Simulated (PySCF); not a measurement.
# CH2NOSn (SMILES O=C=[N][SnH2]): UHF/ANO-RCC-VDZP (sfX2C)

What is the vertical doublet–quartet gap of CH2NOSn at UHF/ANO-RCC-VDZP (sfX2C)? The job is set up through a Python script.

The results are computed with PySCF 2.14.0.

## Step 1: The structure to begin with

The species is CH2NOSn (6 atoms), meant as a doublet with charge 0. SMILES: `O=C=[N][SnH2]`. Geometry: relaxed at PBE0-D4/def2-TZVP.

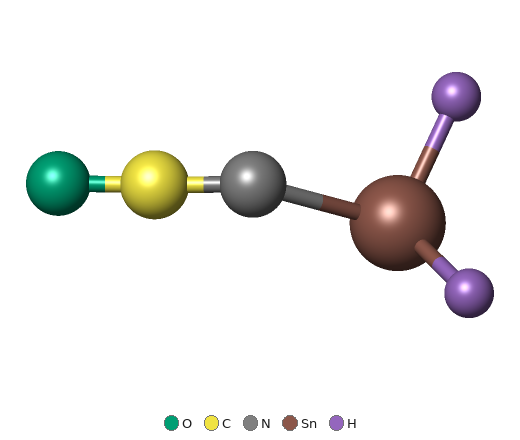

Viewed from a chosen angle; oxygen teal, carbon yellow, nitrogen grey, tin brown, hydrogen purple.

## Step 2: A single-point energy at UHF/ANO-RCC-VDZP (sfX2C)

File run.py:

```python
from pyscf import gto, scf

mol = gto.M(
    atom='''
O        1.570300      -2.129800       1.227400
C        1.069400      -1.201300       0.724700
N        0.608600      -0.217300       0.215700
Sn      -1.068500       0.526400      -0.649600
H       -0.474600       1.299100      -2.067100
H       -1.663100       1.659000       0.502600
''',
    max_memory=1860,
    verbose=3,
    spin=1,
    charge=0,
    basis='ano-rcc-vdzp',
)

mf = scf.UHF(mol)
mf = mf.sfx2c1e()
mf.conv_tol = 1e-10
mf.kernel()
if not mf.converged:
    mf = mf.newton().run(mf.mo_coeff, mf.mo_occ)

e_tot = mf.e_tot
print('E = %.10f Eh' % e_tot)
```

Run with:

```
OMP_NUM_THREADS=1 python run.py
```

The log of the run:

```text
converged SCF energy = -6342.21325718311  <S^2> = 0.75432325  2S+1 = 2.0043186
E = -6342.2132571831 Eh
```

Wall time 29 s (1 thread of Arm Neoverse V1, shared host); peak memory 0.25 GiB.

## Step 3: The quartet

File job.py:

```python
from pyscf import gto, scf

mol = gto.M(
    atom='''
O      2.967437    -4.024739     2.319450
C      2.020873    -2.270128     1.369485
N      1.150087    -0.410637     0.407614
Sn    -2.019172     0.994752    -1.227566
H     -0.896864     2.454943    -3.906253
H     -3.142804     3.135056     0.949776
''',
    max_memory=1860,
    unit='bohr',
    basis='ano-rcc-vdzp',
    spin=3,
    verbose=3,
    charge=0,
)

calc0 = scf.UHF(mol)
calc0 = calc0.sfx2c1e()
calc0.conv_tol = 1e-10
calc0.kernel()
if not calc0.converged:
    calc0 = calc0.newton().run(calc0.mo_coeff, calc0.mo_occ)

e_final = calc0.e_tot
print('E(%s) = %.9f' % ('HF', e_final))
```

Run with:

```
OMP_NUM_THREADS=1 python job.py
```

The log of the run:

```text
WARN: HOMO 0.0416353839594503 >= LUMO -0.322672415583306

WARN: HOMO -0.166701019793244 >= LUMO -0.20873295019378

WARN: HOMO -0.14621569260004 >= LUMO -0.165229515422487

converged SCF energy = -6341.99573913953  <S^2> = 3.8662544  2S+1 = 4.0577109
E(HF) = -6341.995739140
```

Wall time 31 s (1 thread of Arm Neoverse V1, shared host); peak memory 0.25 GiB.

## Step 4: Summary of results

At UHF/ANO-RCC-VDZP (sfX2C):

| quantity | value |
| --- | --- |
| doublet: total energy | -6342.21326 Eh |
| doublet: dipole moment | 4.23 D |
| doublet: HOMO energy (highest over α and β) | -9.30 eV |
| doublet: LUMO energy (lowest over α and β) | -0.36 eV |
| doublet: ⟨S²⟩ | 0.754 |
| quartet: total energy | -6341.99574 Eh |
| quartet: dipole moment | 4.53 D |
| quartet: HOMO energy (highest over α and β) | -3.88 eV |
| quartet: LUMO energy (lowest over α and β) | -2.20 eV |
| quartet: ⟨S²⟩ | 3.866 |
| vertical energy of the quartet above the doublet | 5.919 eV |

**Reading.** At this shape the quartet lies 5.92 eV (571 kJ/mol) above the doublet. ⟨S²⟩ (quartet) is 3.87 where a pure quartet has 3.75: the reference is spin-contaminated. Mulliken charges (quartet) run from -0.16 on H5 to +0.48 on C2; they depend strongly on the basis.
